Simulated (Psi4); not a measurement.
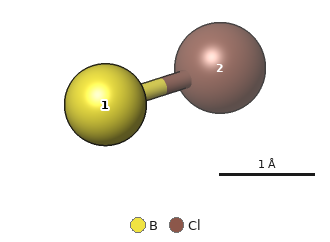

*The input geometry (ball-and-stick view, seen at an oblique angle; atoms are numbered from 1 in the order of the input).*

**Run report: BCl, single-point calculation**

System: BCl, SMILES [B]Cl.
Method: QCISD(T)/6-311+G**, RHF, sfX2C (Psi4 1.11).

The geometry comes from this level: GFN2-xTB.

**Log**
```
h
    h
    h

    -----------------------------------------------------------------------

    Memory:     1.5 GiB
    Threads:    1
                ecpint, einsums, f̶o̶r̶t̶e̶, gauxc, gcp, g̶d̶m̶a̶, geometric, g̶p̶u̶_̶d̶f̶c̶c̶,
                i̶n̶t̶e̶g̶r̶a̶t̶o̶r̶x̶x̶, i̶p̶i̶, libefp, m̶d̶i̶, m̶p̶2̶d̶, m̶r̶c̶c̶, ooo,
                o̶p̶e̶n̶f̶e̶r̶m̶i̶o̶n̶p̶s̶i̶4̶, pcmsolver, p̶s̶i̶4̶f̶o̶c̶k̶c̶i̶, p̶s̶i̶x̶a̶s̶,
                p̶y̶e̶i̶n̶s̶u̶m̶s̶, r̶e̶s̶p̶, s̶i̶m̶i̶n̶t̶, s̶n̶s̶m̶p̶2̶,
                v̶2̶r̶d̶m̶_̶c̶a̶s̶s̶c̶f̶

Relativistic analytic gradients are not implemented yet, re-routing to finite differences.

   => Loading Basis Set <=

    Name: 6-311+G**
    Role: ORBITAL
    Keyword: BASIS

         ---------------------------------------------------------
                                   SCF
                              RHF Reference
                        1 Threads,   1525 MiB Core
         ---------------------------------------------------------

  ==> Geometry <==

    Molecular point group: c2v
    Full point group: C_inf_v

    Geometry (in Angstrom), charge = 0, multiplicity = 1:

       Center              X                  Y                   Z               Mass
    ------------   -----------------  -----------------  -----------------  -----------------
         B            0.000000000000     0.000000000000    -1.200556641997    11.009305360000
         CL           0.000000000000     0.000000000000     0.377973358003    34.968852682000

  Running in c2v symmetry.

  Rotational constants: A = ************  B =      0.80798  C =      0.80798 [cm^-1]
  Rotational constants: A = ************  B =  24222.65740  C =  24222.65740 [MHz]
  Nuclear repulsion =   28.494905327709958

  Charge       = 0
  Multiplicity = 1
  Electrons    = 22
  Nalpha       = 11
  Nbeta        = 11

  ==> Algorithm <==

  SCF Algorithm Type is PK.
  DIIS enabled.
  MOM disabled.
  Fractional occupation disabled.
  Guess Type is SAD.
  Energy threshold   = 1.00e-08
  Density threshold  = 1.00e-08
  Integral threshold = 1.00e-12

  ==> Primary Basis <==

  Basis Set: 6-311+G**
    Blend: 6-311+G**
    Number of shells: 24
    Number of basis functions: 52
    Number of Cartesian functions: 54
    Spherical Harmonics?: true
    Max angular momentum: 2

   => Loading Basis Set <=

    Name: (6-311+G** AUX)
    Role: DECON
    Keyword: BASIS_RELATIVISTIC

  ==> Integral Setup <==

  Using in-core PK algorithm.
   Calculation information:
      Number of atoms:                   2
      Number of AO shells:              24
      Number of primitives:             45
      Number of atomic orbitals:        54
      Number of basis functions:        52

      Integral cutoff                 1.00e-12
      Number of threads:                 1

  Performing in-core PK
  Using 1900262 doubles for integral storage.
  We computed 45139 shell quartets total.
  Whereas there are 45150 unique shell quartets.

  ==> DiskJK: Disk-Based J/K Matrices <==

    J tasked:                  Yes
    K tasked:                  Yes
    wK tasked:                  No
    Memory [MiB]:             1144
    Schwarz Cutoff:          1E-12

 OEINTS: Using relativistic (X2C) overlap, kinetic, and potential integrals.
         ------------------------------------------------------------
         Spin-Free X2C Integrals at the One-Electron Level (SFX2C-1e)
         ------------------------------------------------------------

  ==> X2C Options <==

    Computational Basis: 6-311+G**
    X2C Basis: (6-311+G** AUX)
    The X2C Hamiltonian will be computed in the X2C Basis

    Comparing only 26 out of 45 elements of H_Dirac

    Comparing only 12 out of 18 elements of H_Dirac

    Comparing only 12 out of 18 elements of H_Dirac

    The 1-norm of |H_X2C - H_Dirac| is: 225.325488209792

    WARNING: The X2C and Dirac Hamiltonians have substatially different eigenvalues!
             This is probably caused by the recontraction of the basis set.

  Minimum eigenvalue in the overlap matrix is 3.7905554440E-03.
  Reciprocal condition number of the overlap matrix is 8.1523732329E-04.
    Using symmetric orthogonalization.

  ==> Pre-Iterations <==

  SCF Guess: Superposition of Atomic Densities via on-the-fly atomic UHF (no occupation information).

   -------------------------
    Irrep   Nso     Nmo
   -------------------------
     A1        26      26
     A2         2       2
     B1        12      12
     B2        12      12
   -------------------------
    Total      52      52
   -------------------------

  ==> Iterations <==

                        Total Energy        Delta E     RMS |[F,P]|

   @RHF iter SAD:  -485.03688436005308   -4.85037e+02   0.00000e+00
   @RHF iter   1:  -485.42781035768962   -3.90926e-01   4.16242e-03 DIIS/ADIIS
   @RHF iter   2:  -485.43607466158181   -8.26430e-03   8.63815e-04 DIIS/ADIIS
   @RHF iter   3:  -485.43678775813686   -7.13097e-04   2.99016e-04 DIIS/ADIIS
   @RHF iter   4:  -485.43693235155263   -1.44593e-04   1.25593e-04 DIIS/ADIIS
   @RHF iter   5:  -485.43695221235248   -1.98608e-05   3.16536e-05 DIIS
   @RHF iter   6:  -485.43695364191547   -1.42956e-06   6.39002e-06 DIIS
   @RHF iter   7:  -485.43695369064801   -4.87325e-08   1.56126e-06 DIIS
   @RHF iter   8:  -485.43695369489939   -4.25138e-09   3.51665e-07 DIIS
   @RHF iter   9:  -485.43695369509197   -1.92586e-10   2.82506e-08 DIIS
   @RHF iter  10:  -485.43695369509328   -1.30740e-12   3.18084e-09 DIIS
  Energy and wave function converged.

  ==> Post-Iterations <==

    Orbital Energies [Eh]
    ---------------------

    Doubly Occupied:

       1A1  -105.222955     2A1   -10.695624     3A1    -8.098931
       1B1    -8.096004     1B2    -8.096004     4A1    -7.695478
       5A1    -1.210092     6A1    -0.698083     2B2    -0.551331
       2B1    -0.551331     7A1    -0.364652

    Virtual:

       8A1     0.052480     3B1     0.058336     3B2     0.058336
       9A1     0.094411     4B2     0.111405     4B1     0.111405
      10A1     0.129663     5B2     0.156056     5B1     0.156056
      11A1     0.212027    12A1     0.321151    13A1     0.453053
       6B1     0.507989     6B2     0.507989     7B1     0.599053
       7B2     0.599053    14A1     0.633525    15A1     0.670827
       8B2     0.874376     8B1     0.874376    16A1     0.934072
       1A2     0.934072    17A1     1.083039    18A1     1.177362
       2A2     1.177362    19A1     1.354397     9B2     1.539370
       9B1     1.539370    20A1     1.864400    10B1     2.106959
      10B2     2.106959    21A1     2.371143    11B1     2.588262
      11B2     2.588262    22A1     2.743806    23A1    10.280429
      24A1    14.960427    12B1    26.570126    12B2    26.570126
      25A1    26.895387    26A1   206.024249

    Final Occupation by Irrep:
             A1    A2    B1    B2
    DOCC [     7,    0,    2,    2 ]
    NA   [     7,    0,    2,    2 ]
    NB   [     7,    0,    2,    2 ]

  @RHF Final Energy:  -485.43695369509328

   => Energetics <=

    Nuclear Repulsion Energy =             28.4949053277099580
    One-Electron Energy =                -725.3027486027593795
    Two-Electron Energy =                 211.3708895799561560
    Total Energy =                       -485.4369536950932797

Computation Completed

Properties will be evaluated at   0.000000,   0.000000,   0.000000 [a0]

Properties computed using the SCF density matrix

 Multipole Moments:

 ------------------------------------------------------------------------------------
     Multipole            Electronic (a.u.)      Nuclear  (a.u.)        Total (a.u.)
 ------------------------------------------------------------------------------------

 L = 1.  Multiply by 2.5417464519 to convert [e a0] to [Debye]
 Dipole X            :          0.0000000            0.0000000            0.0000000
 Dipole Y            :          0.0000000            0.0000000            0.0000000
 Dipole Z            :          0.1087563            0.7989079            0.9076643
 Magnitude           :                                                    0.9076643

 ------------------------------------------------------------------------------------

	total time  =          1 seconds =       0.02 minutes
   => Loading Basis Set <=

    Name: (6-311+G** AUX)
    Role: DECON
    Keyword: BASIS_RELATIVISTIC

 MINTS: Wrapper to libmints.

   Calculation information:
      Number of threads:                 1
      Number of atoms:                   2
      Number of AO shells:              24
      Number of SO shells:              24
      Number of primitives:             45
      Number of atomic orbitals:        54
      Number of basis functions:        52

      Number of irreps:                  4
      Integral cutoff                 1.00e-12
      Number of functions per irrep: [  26    2   12   12 ]

 OEINTS: Overlap, kinetic, potential, dipole, and quadrupole integrals
         stored in file 35.

      Computing two-electron integrals...done
      Computed 229692 non-zero two-electron integrals.
        Stored in file 33.

   => Loading Basis Set <=

    Name: (6-311+G** AUX)
    Role: DECON
    Keyword: BASIS_RELATIVISTIC

        ==> Transform all two-electron integrals <==

	Presorting SO-basis two-electron integrals.
	Sorting File: SO Ints (nn|nn) nbuckets = 1
	Constructing frozen core operators
	Starting first half-transformation.
	Sorting half-transformed integrals.
	First half integral transformation complete.
	Starting second half-transformation.
	Two-electron integral transformation complete.

	total time  =          0 seconds =       0.00 minutes

        **********************************************************
        *                                                        *
        *                   CCSD Integral Sort                   *
        *                                                        *
        **********************************************************

        CC integral sort will use                     33.93 mb

        Number of (ab|cd) temporary files:                2
        Number of (ab|ci) temporary files:                3
        Starting temporary file number:                 270

        Initial sort........done.

        Sort (IJ|KL)........done.
        Sort (IJ|KA) 1/2....done.
        Sort (IJ|KA) 2/2....done.
        Sort (IA|JB)........done.
        Sort (IJ|AB)........done.
        Sort (IA|BC) 1/3....done.
        Sort (IA|BC) 2/3....done.
        Sort (IA|BC) 3/3....done.
        Sort (AB|CD) 1/2....done.
        Sort (AB|CD) 2/2....done.

	total time  =          1 seconds =       0.02 minutes

        *****************************************************
        *                                                   *
        *                       QCISD                       *
        *                                                   *
        *****************************************************

  ==> Input parameters <==

        Freeze core orbitals?                 yes
        Use frozen natural orbitals?           no
        r_convergence:                  1.000e-07
        e_convergence:                  1.000e-06
        Number of DIIS vectors:                 8
        Number of frozen core orbitals:         6
        Number of active occupied orbitals:     5
        Number of active virtual orbitals:     41
        Number of frozen virtual orbitals:      0

  ==> Memory <==

        available memory =                           1525.88 mb
        minimum memory requirements for QCISD =         0.99 mb
        (T) algorithm:                                  0.69 mb (low-memory)
        memory requirements for QCISD(T) =              0.69 mb

  ==> Define tiling <==

        v(ab,cd) diagrams will be evaluated in   1 blocks.
        v(ab,ci) diagrams will be evaluated in   1 blocks over ov2.
        v(ab,ci) diagrams will be evaluated in   1 blocks over ov.

  Allocate cpu memory (     6.65 mb).....done.
  Initialize cpu memory..................done.

  ==> MP4(SDQ) <==

        1st-order doubles amplitudes...............done.
        MP2 energy.................................done.
        MP3 energy.................................done.
        2nd-order singles and doubles amplitudes...done.
        MP4(SD)....................................done.
        MP4(Q).....................................done.

  Begin singles and doubles quadratic ci iterations

   Iter  DIIS          Energy       d(Energy)          |d(T)|     time
      0   0 1   -0.2290917667   -0.2290917667    0.0245929555        0
      1   1 1   -0.2307739987   -0.0016822320    0.0136403216        0
      2   2 1   -0.2326600838   -0.0018860851    0.0075351497        0
      3   3 1   -0.2326651852   -0.0000051014    0.0015034705        0
      4   4 1   -0.2325997680    0.0000654172    0.0004932510        0
      5   5 1   -0.2326081306   -0.0000083626    0.0000847738        0
      6   6 1   -0.2326086846   -0.0000005540    0.0000197218        0
      7   7 1   -0.2326082232    0.0000004614    0.0000063048        0
      8   8 1   -0.2326082604   -0.0000000372    0.0000019120        0
      9   8 2   -0.2326082703   -0.0000000099    0.0000006638        0
     10   8 3   -0.2326082747   -0.0000000044    0.0000002248        0
     11   8 4   -0.2326082680    0.0000000067    0.0000000793        0

  QCISD iterations converged!

        T1 diagnostic:                         0.016794978228
        D1 diagnostic:                         0.030725602939

        OS MP2 correlation energy:            -0.155247060020
        SS MP2 correlation energy:            -0.050392467437
        MP2 correlation energy:               -0.205639527457
      * MP2 total energy:                   -485.642593222551

        OS MP2.5 correlation energy:          -0.165884319672
        SS MP2.5 correlation energy:          -0.050184644942
        MP2.5 correlation energy:             -0.216068964614
      * MP2.5 total energy:                 -485.653022659707

        OS MP3 correlation energy:            -0.176521579324
        SS MP3 correlation energy:            -0.049976822446
        MP3 correlation energy:               -0.226498401770
      * MP3 total energy:                   -485.663452096863

        OS MP4(SDQ) correlation energy:       -0.181591177788
        SS MP4(SDQ) correlation energy:       -0.046213301475
        MP4(SDQ) correlation energy:          -0.230491087125
      * MP4(SDQ) total energy:              -485.667444782218

        OS QCISD correlation energy:          -0.184049657919
        SS QCISD correlation energy:          -0.048558610054
        QCISD correlation energy:             -0.232608267973
      * QCISD total energy:                 -485.669561963066

  Total time for QCISD iterations:       0.18 s (user)
                                         0.20 s (system)
                                            0 s (total)

  Time per iteration:                    0.01 s (user)
                                         0.02 s (system)
                                         0.00 s (total)

	total time  =          0 seconds =       0.00 minutes

        ==> Resort (ov|vv) integrals for low-memory (T) computation <==

        *******************************************************
        *                                                     *
        *                     QCISD(T)                        *
        *                                                     *
        *******************************************************

        Using low-memory algorithm.

        num_threads:                      1
        available memory:        1525.88 mb
        memory requirements:        0.69 mb

        Number of abc combinations: 12341

        Computing (T) correction...

        % complete  total time
              10.0         0 s
              20.0         0 s
              30.0         0 s
              40.0         0 s
              50.0         0 s
              60.0         0 s
              70.0         0 s
              80.0         0 s
              90.0         0 s

        (T) energy                             -0.007707349965

        QCISD(T) correlation energy            -0.240315617938
      * QCISD(T) total energy                -485.677269313031

	total time  =          0 seconds =       0.00 minutes
```

**Standard output**
```
qcisd(t) energy: -485.6772693130 Eh
```

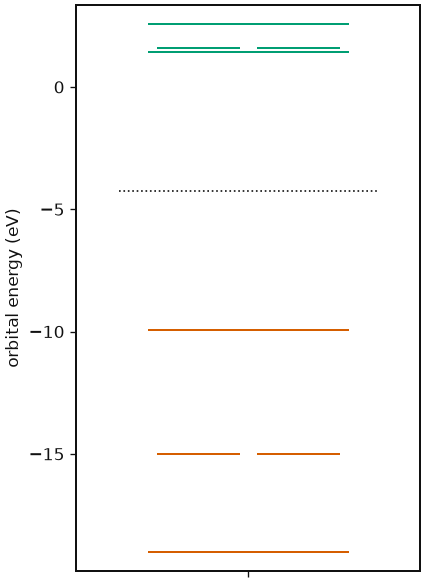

*Orbital energies near the frontier (SCF reference); the dotted line parts filled from empty levels, and levels within 0.02 eV of each other stand side by side.*

Highest filled −9.92 eV, lowest empty 1.43 eV, 11.35 eV apart.

This output came from the following input.

**The input (calc.py)**
```python
import psi4

psi4.set_memory(1600000000)
psi4.set_num_threads(1)
psi4.set_output_file('run.log', False)

with open('bcl.xyz') as f:
    atoms = ''.join(f.readlines()[2:])
m = psi4.geometry('0 1\n' + atoms + '')

psi4.set_options({
    'basis': '6-311+G**',
    'freeze_core': True,
    'scf_type': 'pk',
    'relativistic': 'x2c',
})

e, wfn = psi4.energy("qcisd(t)", return_wfn=True)
print(f'qcisd(t) energy: {e:.10f} Eh')
```

**File bcl.xyz**
```
2
BCl
B      0.000000     0.000000     0.000000
Cl     0.000000     0.000000     1.578530
```

Launched with:
```bash
python calc.py
```

**Summary**

| quantity | value |
| --- | --- |
| outcome | converged |
| total energy | −485.677269 hartree |
| SCF energy | −485.436954 hartree |
| MP2 energy | −485.642593 hartree |
| correlation energy | −0.240316 hartree |
| basis functions | 52 |
| T1 diagnostic | 0.017 |
| HOMO of the SCF reference | −9.92 eV |
| LUMO of the SCF reference | 1.43 eV |
| hardware | 1 thread of Intel Xeon @ 3.00GHz (Skylake/Cascade Lake), 64 GiB of memory available, shared host |
| wall time | 3.3 s |
| peak memory | 0.2 GiB |
